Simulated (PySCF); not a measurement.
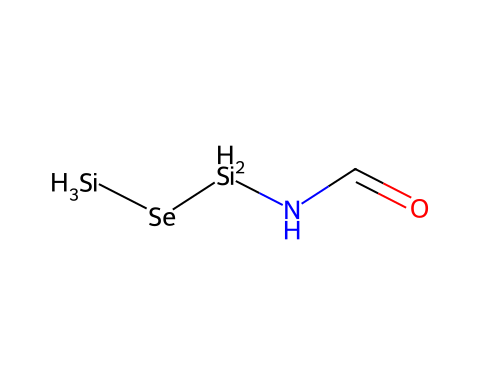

The computed structure is the end point of a GFN2-xTB optimisation. No frequency run is at hand to confirm it as a minimum. Method: CAM-B3LYP/def2-SVPD, gas phase (PySCF 2.14.0). Excitations: vertical, linear response.

### Estimate the HOMO–LUMO gap.

8.51 eV.

### Estimate the mean static polarisability.

103.1 bohr³.

### What is the lowest vertical singlet excitation?

5.37 eV.

### What is the dipole moment?

3.40 D.

The geometry is semi-empirical. Around Se, Si such bond lengths and angles can be off by a tenth of an ångström or more and by several degrees, and values that hang on the shape move with them.

The TDDFT CAM-B3LYP/def2-SVPD run behind this (13 atoms in its input) took 56 s (wall time) on one thread (processor not recorded).
